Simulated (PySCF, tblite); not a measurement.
# C₄H₄S₂: tautomers, NMR shifts, part 3 of 4

tblite 0.8.0 and PySCF 2.14.0. Atoms count from 0. The steps go on from the part before.

## 21. NMR shifts: GIAO PBE0/pcSseg-1

Job settings and geometry (Å):

```
{"job": {"kind": "nmr", "xc": "PBE0", "basis": "pcSseg-1", "pop": false}, "charge": 0, "multiplicity": 1}
S      2.653594     0.190608    -0.518661
C      0.917266     0.169737    -0.250782
C      0.158892    -0.884623     0.201971
C     -1.231265    -0.592128     0.224360
C     -1.508177     0.677841    -0.213844
S     -0.086060     1.518104    -0.671287
H      2.993161     0.926408     0.566267
H      0.602284    -1.832443     0.509214
H     -1.998672    -1.291863     0.557966
H     -2.481226     1.162844    -0.286831
```

With the program's defaults for keys left out, this is: GIAO PBE0/pcSseg-1 NMR shielding, non-relativistic, gas phase.

Log:

```text
coarse grid: 10072 points
cycle   1  E = -950.6128375184  dE =  1.029e+00  |g| = 3.035e-01  |ddm| = 3.379e+00
cycle   2  E = -950.5897646726  dE =  2.307e-02  |g| = 4.225e-01  |ddm| = 7.305e-01
cycle   3  E = -950.6373017376  dE = -4.754e-02  |g| = 8.005e-02  |ddm| = 5.136e-01
cycle   4  E = -950.6391387248  dE = -1.837e-03  |g| = 2.528e-02  |ddm| = 1.298e-01
cycle   5  E = -950.6392678895  dE = -1.292e-04  |g| = 1.147e-02  |ddm| = 4.029e-02
cycle   6  E = -950.6393012686  dE = -3.338e-05  |g| = 3.745e-03  |ddm| = 1.742e-02
cycle   7  E = -950.6393044347  dE = -3.166e-06  |g| = 1.191e-03  |ddm| = 4.196e-03
final grid: 89816 points
cycle   8  E = -950.6802453012  dE = -1.064e-05  |g| = 9.495e-03  |ddm| = 2.746e-02
cycle   9  E = -950.6802149885  dE =  3.031e-05  |g| = 1.407e-02  |ddm| = 2.492e-02
cycle  10  E = -950.6802675807  dE = -5.259e-05  |g| = 1.215e-03  |ddm| = 1.703e-02
cycle  11  E = -950.6802679723  dE = -3.917e-07  |g| = 3.838e-04  |ddm| = 1.813e-03
cycle  12  E = -950.6802680080  dE = -3.571e-08  |g| = 6.928e-05  |ddm| = 4.456e-04
cycle  13  E = -950.6802680089  dE = -9.181e-10  |g| = 3.639e-05  |ddm| = 1.143e-04
cycle  14  E = -950.6802680093  dE = -3.229e-10  |g| = 1.356e-05  |ddm| = 4.700e-05
converged SCF energy = -950.6802680093

GIAO shielding tensors (ppm)
atom      isotropic    diamagn.    paramagn.     s11        s22        s33       span
  0 S      584.874    1053.639    -468.766    435.539    511.861    807.221    371.682
  1 C       48.429     264.257    -215.829    -35.494     66.131    114.649    150.143
  2 C       41.501     250.482    -208.981    -44.193     35.706    132.991    177.184
  3 C       52.782     252.759    -199.977    -28.481     38.307    148.519    177.000
  4 C       44.853     259.933    -215.080    -45.628     41.732    138.456    184.084
  5 S      233.461    1056.316    -822.855     66.051    250.145    384.186    318.135
  6 H       27.775      27.560       0.215     20.045     25.584     37.695     17.650
  7 H       23.948      30.805      -6.857     20.832     23.066     27.946      7.113
  8 H       24.249      29.978      -5.729     21.170     24.407     27.168      5.998
  9 H       24.039      30.058      -6.019     21.257     23.915     26.944      5.687
```

Run time: 8 s. Hardware: 1 thread of Arm Neoverse V2, shared host; peak memory 0.71 GiB.

The references, computed at this level on geometries of the same kind, shield at (ppm): 1H TMS 31.27, 13C TMS 184.4, 33S CS2 496. Their shielding less the atom's gives the shift. The references are single molecules in the gas phase.

```csv
atoms,environment,σ (ppm),δ (ppm),δ scaled to CDCl3
C2,aromatic CH,41.5,142.9,138.3
C4,aromatic CH next to the ring sulfur,44.9,139.6,131.4
C1,aromatic carbon bearing sulfur,48.4,136.0,124.4
C3,aromatic CH,52.8,131.6,127.3
H7,hydrogen on an aromatic CH,23.95,7.32,7.15
H9,hydrogen on an aromatic CH next to the ring sulfur,24.04,7.23,7.07
H8,hydrogen on an aromatic CH,24.25,7.02,6.87
H6,hydrogen on a thiol sulfur,27.77,3.49,–
S5,aromatic ring sulfur,233,262,–
S0,thiol sulfur,585,-89,–
```

The scaled column applies a straight-line fit of computed shieldings to shifts measured in CDCl3, with any fitted terms for Cl, Br or S neighbours (root-mean-square error 0.21 ppm for H, 2.0 ppm for C).

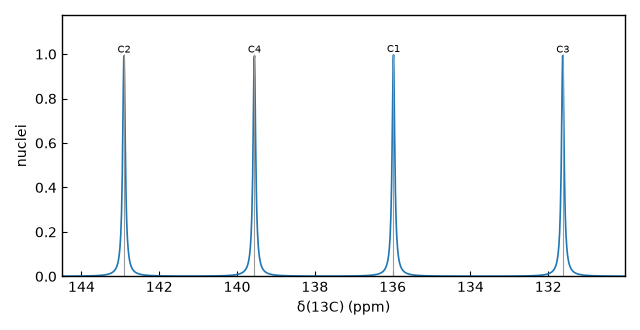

13C lines at the computed shifts, without couplings. Lines are broadened to a width of 0.08 ppm (Lorentzian).

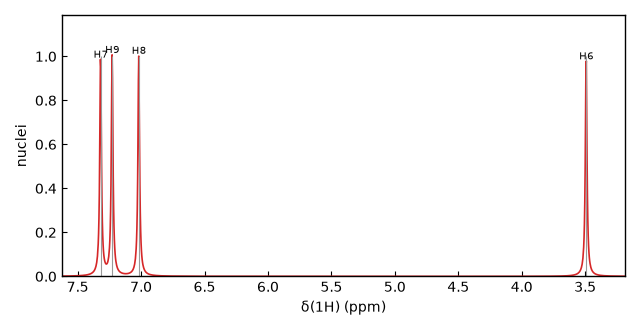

1H lines at the computed shifts, without couplings. Lines are broadened to a width of 0.02 ppm (Lorentzian).

Ring of atoms C1, C2, C3, C4, S5: NICS(0) -12.6, NICS(1) -11.2, NICS(1)zz -26.0 ppm (means of both faces).

## 22. NMR shifts (C4H4S2, S=C1CC=CS1): GIAO PBE0/pcSseg-1

Job settings and geometry (Å):

```
{"job": {"kind": "nmr", "xc": "PBE0", "basis": "pcSseg-1", "pop": false}, "charge": 0, "multiplicity": 1}
S     -2.742503    -1.030287    -0.336619
C     -1.162916    -0.675603    -0.176592
C     -0.568997     0.698192     0.052007
C      0.915091     0.585353     0.135699
C      1.379419    -0.661702    -0.000087
S      0.120383    -1.867771    -0.245804
H     -1.011311     1.124610     0.969951
H     -0.897069     1.365869    -0.764267
H      1.560806     1.451060     0.295168
H      2.421957    -0.982631     0.026496
```

Level: GIAO PBE0/pcSseg-1 NMR shielding, non-relativistic, gas phase.

Log:

```text
coarse grid: 10072 points
cycle   1  E = -950.5834159936  dE =  9.513e-01  |g| = 3.653e-01  |ddm| = 3.338e+00
cycle   2  E = -950.4776674504  dE =  1.057e-01  |g| = 7.209e-01  |ddm| = 1.461e+00
cycle   3  E = -950.6249242397  dE = -1.473e-01  |g| = 9.913e-02  |ddm| = 1.057e+00
cycle   4  E = -950.6272196899  dE = -2.295e-03  |g| = 3.731e-02  |ddm| = 1.428e-01
cycle   5  E = -950.6275166154  dE = -2.969e-04  |g| = 1.636e-02  |ddm| = 6.133e-02
cycle   6  E = -950.6275920122  dE = -7.540e-05  |g| = 4.066e-03  |ddm| = 2.324e-02
cycle   7  E = -950.6275955347  dE = -3.522e-06  |g| = 1.674e-03  |ddm| = 5.106e-03
final grid: 89816 points
cycle   8  E = -950.6690906657  dE = -8.130e-06  |g| = 1.076e-02  |ddm| = 2.709e-02
cycle   9  E = -950.6690308263  dE =  5.984e-05  |g| = 1.829e-02  |ddm| = 3.151e-02
cycle  10  E = -950.6691179267  dE = -8.710e-05  |g| = 2.743e-03  |ddm| = 2.359e-02
cycle  11  E = -950.6691199970  dE = -2.070e-06  |g| = 3.139e-04  |ddm| = 3.641e-03
cycle  12  E = -950.6691200222  dE = -2.520e-08  |g| = 5.300e-05  |ddm| = 4.571e-04
cycle  13  E = -950.6691200226  dE = -4.329e-10  |g| = 3.371e-05  |ddm| = 9.343e-05
cycle  14  E = -950.6691200229  dE = -2.990e-10  |g| = 1.084e-05  |ddm| = 4.807e-05
converged SCF energy = -950.6691200229

GIAO shielding tensors (ppm)
atom      isotropic    diamagn.    paramagn.     s11        s22        s33       span
  0 S     -215.205    1054.858   -1270.063  -1180.877   -222.942    758.205   1939.083
  1 C      -65.565     261.610    -327.175   -206.097    -76.606     86.008    292.105
  2 C      121.071     246.874    -125.803    104.652    104.676    153.885     49.233
  3 C       51.297     253.650    -202.354    -43.195     59.380    137.705    180.900
  4 C       45.515     258.309    -212.794    -54.553     74.088    117.009    171.562
  5 S      158.182    1054.138    -895.957   -244.267    354.810    364.002    608.268
  6 H       27.377      28.309      -0.933     23.588     27.505     31.037      7.449
  7 H       27.377      28.318      -0.941     23.580     27.531     31.019      7.439
  8 H       25.220      29.762      -4.542     23.482     24.570     27.608      4.126
  9 H       24.696      29.515      -4.819     23.195     24.127     26.765      3.571
```

It took 8 s on 1 thread of Arm Neoverse V2, shared host; peak memory 0.71 GiB.

Shifts follow as δ = σ(reference) − σ, with reference shieldings (ppm) from runs at the same level and on the same kind of geometry: 1H TMS 31.27, 13C TMS 184.4, 33S CS2 496. The references are single molecules in the gas phase. Atoms listed in one row are averaged.

```csv
atoms,environment,σ (ppm),δ (ppm),δ scaled to CDCl3
C1,thiocarbonyl carbon,-65.6,250.0,235.1
C4,alkene CH,45.5,138.9,130.8
C3,alkene CH,51.3,133.1,128.7
C2,allylic sp3 CH2,121.1,63.3,61.0
H9,hydrogen on an alkene CH,24.70,6.57,6.44
H8,hydrogen on an alkene CH,25.22,6.05,5.95
"H6, H7",hydrogen on an allylic sp3 CH2,27.38,3.89,3.90
S0,thione sulfur,-215,711,–
S5,sulfide sulfur,158,337,–
```

The scaled column applies a straight-line fit of computed shieldings to shifts measured in CDCl3, with any fitted terms for Cl, Br or S neighbours (root-mean-square error 0.21 ppm for H, 2.0 ppm for C).

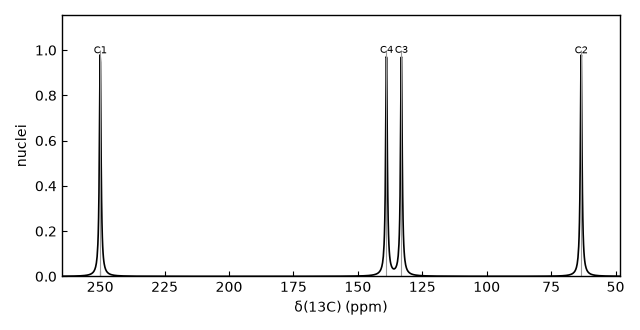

13C lines at the computed shifts, without couplings. Lines are broadened to a width of 0.75 ppm (Lorentzian).

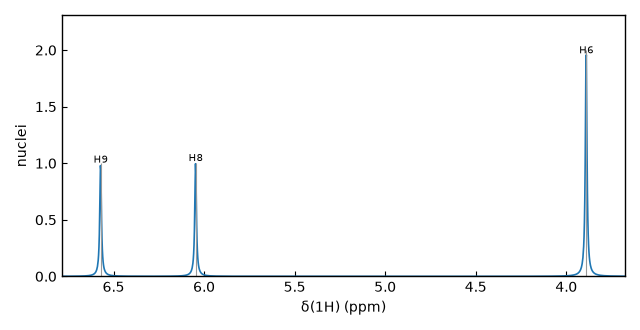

1H lines at the computed shifts, without couplings. Lines are broadened to a width of 0.01 ppm (Lorentzian).

Ring of atoms C1, C2, C3, C4, S5: NICS(0) -0.4, NICS(1) -2.9, NICS(1)zz -3.1 ppm (means of both faces).

## 23. Spectra of the species

Job settings and geometry (Å):

```
{"job": {"kind": "ta", "tautomers": ["S=C1CC=CS1"], "geom": {"xc": "PBE0", "basis": "def2-SVP", "d3": "d3bj", "grid": 1}, "hess": 1, "level": {"xc": "wB97X", "basis": "def2-TZVP", "d3": "d3bj", "solvents": ["toluene", "dichloromethane", "chloroform"]}, "spectra": true}, "charge": 0, "multiplicity": 1}
S      2.653594     0.190608    -0.518661
C      0.917266     0.169737    -0.250782
C      0.158892    -0.884623     0.201971
C     -1.231265    -0.592128     0.224360
C     -1.508177     0.677841    -0.213844
S     -0.086060     1.518104    -0.671287
H      2.993161     0.926408     0.566267
H      0.602284    -1.832443     0.509214
H     -1.998672    -1.291863     0.557966
H     -2.481226     1.162844    -0.286831
```

Log:

```text
nmr Sc1cccs1 +0: GIAO PBE0/pcSseg-1 NMR shielding, non-relativistic, gas phase
nmr S=C1CC=CS1 +0: GIAO PBE0/pcSseg-1 NMR shielding, non-relativistic, gas phase
```

Run time: 16 s. Hardware: 1 thread of Arm Neoverse V2, shared host; peak memory 0.71 GiB.

This step only lists the spectra that were run on the species above.

## 24. Single point (C₄H₄S₂): B3LYP/cc-pVDZ

Geometry: PBE0-D3(BJ)/def2-SVP.

Job settings and geometry (Å):

```
{"job": {"kind": "sp", "xc": "B3LYP", "basis": "cc-pVDZ", "grid": 2}, "charge": 0, "multiplicity": 1}
S      2.653594     0.190608    -0.518661
C      0.917266     0.169737    -0.250782
C      0.158892    -0.884623     0.201971
C     -1.231265    -0.592128     0.224360
C     -1.508177     0.677841    -0.213844
S     -0.086060     1.518104    -0.671287
H      2.993161     0.926408     0.566267
H      0.602284    -1.832443     0.509214
H     -1.998672    -1.291863     0.557966
H     -2.481226     1.162844    -0.286831
```

Log:

```text
coarse grid: 10072 points
cycle   1  E = -951.1896616351  dE =  1.025e+00  |g| = 3.268e-01  |ddm| = 6.442e+00
cycle   2  E = -951.1520251643  dE =  3.764e-02  |g| = 4.886e-01  |ddm| = 1.478e+00
cycle   3  E = -951.2188982600  dE = -6.687e-02  |g| = 9.228e-02  |ddm| = 8.849e-01
cycle   4  E = -951.2214746866  dE = -2.576e-03  |g| = 2.578e-02  |ddm| = 2.233e-01
cycle   5  E = -951.2215936897  dE = -1.190e-04  |g| = 1.540e-02  |ddm| = 5.732e-02
cycle   6  E = -951.2216559785  dE = -6.229e-05  |g| = 3.988e-03  |ddm| = 2.896e-02
cycle   7  E = -951.2216599617  dE = -3.983e-06  |g| = 1.326e-03  |ddm| = 7.349e-03
final grid: 89816 points
cycle   8  E = -951.2384024261  dE = -8.697e-06  |g| = 4.961e-03  |ddm| = 3.519e-02
cycle   9  E = -951.2383921424  dE =  1.028e-05  |g| = 7.838e-03  |ddm| = 2.080e-02
cycle  10  E = -951.2384089715  dE = -1.683e-05  |g| = 9.016e-04  |ddm| = 1.304e-02
cycle  11  E = -951.2384091905  dE = -2.190e-07  |g| = 3.162e-04  |ddm| = 1.858e-03
cycle  12  E = -951.2384092165  dE = -2.599e-08  |g| = 5.352e-05  |ddm| = 5.318e-04
cycle  13  E = -951.2384092172  dE = -7.119e-10  |g| = 1.921e-05  |ddm| = 1.423e-04
converged SCF energy = -951.2384092172
```

It took 3.4 s on 1 thread of Arm Neoverse V2, shared host.

## 25. Single point (C₄H₄S₂, S=C1CC=CS1): B3LYP/cc-pVDZ

Geometry: PBE0-D3(BJ)/def2-SVP.

Job settings and geometry (Å):

```
{"job": {"kind": "sp", "xc": "B3LYP", "basis": "cc-pVDZ", "grid": 2}, "charge": 0, "multiplicity": 1}
S     -2.742503    -1.030287    -0.336619
C     -1.162916    -0.675603    -0.176592
C     -0.568997     0.698192     0.052007
C      0.915091     0.585353     0.135699
C      1.379419    -0.661702    -0.000087
S      0.120383    -1.867771    -0.245804
H     -1.011311     1.124610     0.969951
H     -0.897069     1.365869    -0.764267
H      1.560806     1.451060     0.295168
H      2.421957    -0.982631     0.026496
```

Log:

```text
coarse grid: 10072 points
cycle   1  E = -951.1653336531  dE =  9.470e-01  |g| = 3.719e-01  |ddm| = 6.280e+00
cycle   2  E = -951.0470699106  dE =  1.183e-01  |g| = 7.318e-01  |ddm| = 2.106e+00
cycle   3  E = -951.2063934131  dE = -1.593e-01  |g| = 1.383e-01  |ddm| = 1.371e+00
cycle   4  E = -951.2114875523  dE = -5.094e-03  |g| = 3.798e-02  |ddm| = 2.880e-01
cycle   5  E = -951.2117627364  dE = -2.752e-04  |g| = 2.047e-02  |ddm| = 8.958e-02
cycle   6  E = -951.2118886488  dE = -1.259e-04  |g| = 5.550e-03  |ddm| = 4.307e-02
cycle   7  E = -951.2118962428  dE = -7.594e-06  |g| = 1.437e-03  |ddm| = 9.674e-03
final grid: 89816 points
cycle   8  E = -951.2289386232  dE = -9.738e-06  |g| = 5.267e-03  |ddm| = 3.815e-02
cycle   9  E = -951.2289242919  dE =  1.433e-05  |g| = 8.866e-03  |ddm| = 2.257e-02
cycle  10  E = -951.2289456441  dE = -2.135e-05  |g| = 1.501e-03  |ddm| = 1.507e-02
cycle  11  E = -951.2289462956  dE = -6.515e-07  |g| = 2.750e-04  |ddm| = 2.899e-03
cycle  12  E = -951.2289463162  dE = -2.066e-08  |g| = 7.480e-05  |ddm| = 5.689e-04
cycle  13  E = -951.2289463173  dE = -1.053e-09  |g| = 4.181e-05  |ddm| = 1.679e-04
converged SCF energy = -951.2289463173
```

It took 3.4 s on 1 thread of Arm Neoverse V2, shared host.

## 26. Tautomers: B3LYP/cc-pVDZ

This step combines the energies above: geometries from PBE0-D3(BJ)/def2-SVP, zero-point and thermal terms from PBE0-D3(BJ)/def2-SVP.

Job settings and geometry (Å):

```
{"job": {"kind": "ta", "tautomers": ["S=C1CC=CS1"], "geom": {"xc": "PBE0", "basis": "def2-SVP", "d3": "d3bj", "grid": 1}, "hess": 1, "level": {"xc": "B3LYP", "basis": "cc-pVDZ"}}, "charge": 0, "multiplicity": 1}
S      2.653594     0.190608    -0.518661
C      0.917266     0.169737    -0.250782
C      0.158892    -0.884623     0.201971
C     -1.231265    -0.592128     0.224360
C     -1.508177     0.677841    -0.213844
S     -0.086060     1.518104    -0.671287
H      2.993161     0.926408     0.566267
H      0.602284    -1.832443     0.509214
H     -1.998672    -1.291863     0.557966
H     -2.481226     1.162844    -0.286831
```

Output (the driver's rows laid out field by field):

```text
tautomers, B3LYP/cc-pVDZ // PBE0-D3(BJ)/def2-SVP

row 1
  formula                 C4H4S2
  charge                  0
  multiplicity            1
  smiles                  Sc1cccs1
  kept                    yes
  pieces                  1
  point_group             C1
  electronic              0.0
  enthalpy                0.0
  free_energy             0.0
  share_gas               1.0

row 2
  formula                 C4H4S2
  charge                  0
  multiplicity            1
  smiles                  S=C1CC=CS1
  kept                    yes
  pieces                  1
  point_group             Cs
  electronic              24.84
  enthalpy                29.8
  free_energy             31.35
  share_gas               3.219e-06
```

Wall time 6.9 s (1 thread of Arm Neoverse V2, shared host).

Energies above the first form (kJ/mol, gas phase, 298 K for the thermal columns):

```csv
no.,tautomer,electronic,enthalpy,free energy
form 0,Sc1cccs1,0.0,0.0,0.0
form 1,S=C1CC=CS1,24.8,29.8,31.4
```

Shares at 298 K in the gas phase: 0: 100 %, 1: 0 %.

## 27. Single point (C₄H₄S₂): wB97M-D3(BJ)/def2-TZVP

Geometry: PBE0-D3(BJ)/def2-SVP.

Settings changed since step 26:

```diff
@@ -1,2 +1,2 @@
-{"job": {"kind": "ta", "tautomers": ["S=C1CC=CS1"], "geom": {"xc": "PBE0", "basis": "def2-SVP", "d3": "d3bj", "grid": 1}, "hess": 1, "level": {"xc": "B3LYP", "basis": "cc-pVDZ"}}, "charge": 0, "multiplicity": 1}
+{"job": {"kind": "sp", "xc": "wB97M", "basis": "def2-TZVP", "d3": "d3bj", "grid": 3, "scf": {"guess": "huckel"}}, "charge": 0, "multiplicity": 1}
 S      2.653594     0.190608    -0.518661
```

Log:

```text
final grid: 133464 points
cycle   1  E = -949.8326852469  dE = -6.790e-01  |g| = 2.622e+00  |ddm| = 3.136e+00
cycle   2  E = -948.3557124790  dE =  1.477e+00  |g| = 3.267e+00  |ddm| = 2.002e+01
cycle   3  E = -951.3828765410  dE = -3.027e+00  |g| = 3.819e-01  |ddm| = 1.973e+01
cycle   4  E = -951.4125111696  dE = -2.963e-02  |g| = 2.603e-01  |ddm| = 5.299e-01
cycle   5  E = -951.4288674993  dE = -1.636e-02  |g| = 4.134e-02  |ddm| = 2.411e-01
cycle   6  E = -951.4295095416  dE = -6.420e-04  |g| = 1.805e-02  |ddm| = 8.292e-02
cycle   7  E = -951.4296656672  dE = -1.561e-04  |g| = 6.632e-03  |ddm| = 4.042e-02
cycle   8  E = -951.4297005527  dE = -3.489e-05  |g| = 2.638e-03  |ddm| = 2.157e-02
cycle   9  E = -951.4297065534  dE = -6.001e-06  |g| = 1.599e-03  |ddm| = 7.388e-03
cycle  10  E = -951.4297077321  dE = -1.179e-06  |g| = 4.107e-04  |ddm| = 2.639e-03
cycle  11  E = -951.4297078944  dE = -1.623e-07  |g| = 2.065e-04  |ddm| = 1.563e-03
cycle  12  E = -951.4297079180  dE = -2.363e-08  |g| = 6.094e-05  |ddm| = 4.300e-04
cycle  13  E = -951.4297079216  dE = -3.526e-09  |g| = 1.593e-05  |ddm| = 2.644e-04
converged SCF energy = -951.4297079216
```

It took 29 s on 1 thread of Arm Neoverse V2, shared host; peak memory 0.8 GiB.

## 28. Single point (C₄H₄S₂): wB97M-D3(BJ)/def2-TZVP in tetrahydrofuran

Geometry: PBE0-D3(BJ)/def2-SVP.

Settings changed since step 27:

```diff
@@ -1,2 +1,2 @@
-{"job": {"kind": "sp", "xc": "wB97M", "basis": "def2-TZVP", "d3": "d3bj", "grid": 3, "scf": {"guess": "huckel"}}, "charge": 0, "multiplicity": 1}
+{"job": {"kind": "sp", "xc": "wB97M", "basis": "def2-TZVP", "d3": "d3bj", "grid": 3, "solvent": "tetrahydrofuran", "scf": {"guess": "huckel"}}, "charge": 0, "multiplicity": 1}
 S      2.653594     0.190608    -0.518661
```

Log:

```text
final grid: 133464 points
cycle   1  E = -950.0717909585  dE = -8.865e-01  |g| = 2.420e+00  |ddm| = 3.045e+00
cycle   2  E = -949.7914352049  dE =  2.804e-01  |g| = 2.443e+00  |ddm| = 4.879e+00
cycle   3  E = -951.4180136791  dE = -1.627e+00  |g| = 2.213e-01  |ddm| = 4.260e+00
cycle   4  E = -951.4284517763  dE = -1.044e-02  |g| = 1.441e-01  |ddm| = 3.849e-01
cycle   5  E = -951.4337993055  dE = -5.348e-03  |g| = 2.822e-02  |ddm| = 1.247e-01
cycle   6  E = -951.4341861779  dE = -3.869e-04  |g| = 9.671e-03  |ddm| = 7.054e-02
cycle   7  E = -951.4342909345  dE = -1.048e-04  |g| = 6.352e-03  |ddm| = 3.852e-02
cycle   8  E = -951.4343189644  dE = -2.803e-05  |g| = 1.581e-03  |ddm| = 1.925e-02
cycle   9  E = -951.4343223877  dE = -3.423e-06  |g| = 7.740e-04  |ddm| = 6.393e-03
cycle  10  E = -951.4343226650  dE = -2.773e-07  |g| = 2.040e-04  |ddm| = 1.597e-03
cycle  11  E = -951.4343226972  dE = -3.224e-08  |g| = 6.478e-05  |ddm| = 1.218e-03
cycle  12  E = -951.4343227000  dE = -2.710e-09  |g| = 3.029e-05  |ddm| = 3.411e-04
converged SCF energy = -951.4343227000
```

It took 28 s on 1 thread of Arm Neoverse V2, shared host; peak memory 0.79 GiB.

## 29. Single point (C4H4S2, S=C1CC=CS1): wB97M-D3(BJ)/def2-TZVP

Geometry: PBE0-D3(BJ)/def2-SVP.

Job settings and geometry (Å):

```
{"job": {"kind": "sp", "xc": "wB97M", "basis": "def2-TZVP", "d3": "d3bj", "grid": 3, "scf": {"guess": "huckel"}}, "charge": 0, "multiplicity": 1}
S     -2.742503    -1.030287    -0.336619
C     -1.162916    -0.675603    -0.176592
C     -0.568997     0.698192     0.052007
C      0.915091     0.585353     0.135699
C      1.379419    -0.661702    -0.000087
S      0.120383    -1.867771    -0.245804
H     -1.011311     1.124610     0.969951
H     -0.897069     1.365869    -0.764267
H      1.560806     1.451060     0.295168
H      2.421957    -0.982631     0.026496
```

Log:

```text
final grid: 133464 points
cycle   1  E = -946.4326470914  dE =  2.217e+00  |g| = 4.565e+00  |ddm| = 4.156e+00
cycle   2  E = -916.3743527134  dE =  3.006e+01  |g| = 9.009e+00  |ddm| = 1.285e+02
cycle   3  E = -946.9682653116  dE = -3.059e+01  |g| = 3.337e+00  |ddm| = 1.265e+02
cycle   4  E = -948.7637598117  dE = -1.795e+00  |g| = 2.702e+00  |ddm| = 2.032e+01
cycle   5  E = -951.2662002558  dE = -2.502e+00  |g| = 6.929e-01  |ddm| = 2.955e+00
cycle   6  E = -951.3919938902  dE = -1.258e-01  |g| = 3.066e-01  |ddm| = 1.027e+00
cycle   7  E = -951.4137134164  dE = -2.172e-02  |g| = 5.913e-02  |ddm| = 3.015e-01
cycle   8  E = -951.4150620323  dE = -1.349e-03  |g| = 3.017e-02  |ddm| = 9.116e-02
cycle   9  E = -951.4153905245  dE = -3.285e-04  |g| = 1.508e-02  |ddm| = 4.027e-02
cycle  10  E = -951.4155162963  dE = -1.258e-04  |g| = 6.243e-03  |ddm| = 4.264e-02
cycle  11  E = -951.4155349577  dE = -1.866e-05  |g| = 2.026e-03  |ddm| = 1.491e-02
cycle  12  E = -951.4155376156  dE = -2.658e-06  |g| = 5.396e-04  |ddm| = 9.990e-03
cycle  13  E = -951.4155378222  dE = -2.066e-07  |g| = 1.809e-04  |ddm| = 2.062e-03
cycle  14  E = -951.4155378518  dE = -2.955e-08  |g| = 9.037e-05  |ddm| = 6.170e-04
cycle  15  E = -951.4155378576  dE = -5.795e-09  |g| = 3.408e-05  |ddm| = 2.240e-04
converged SCF energy = -951.4155378576
```

Wall time 39 s (1 thread of Arm Neoverse V2, shared host); peak memory 0.81 GiB.

(Part 3 of 4 ends here.)
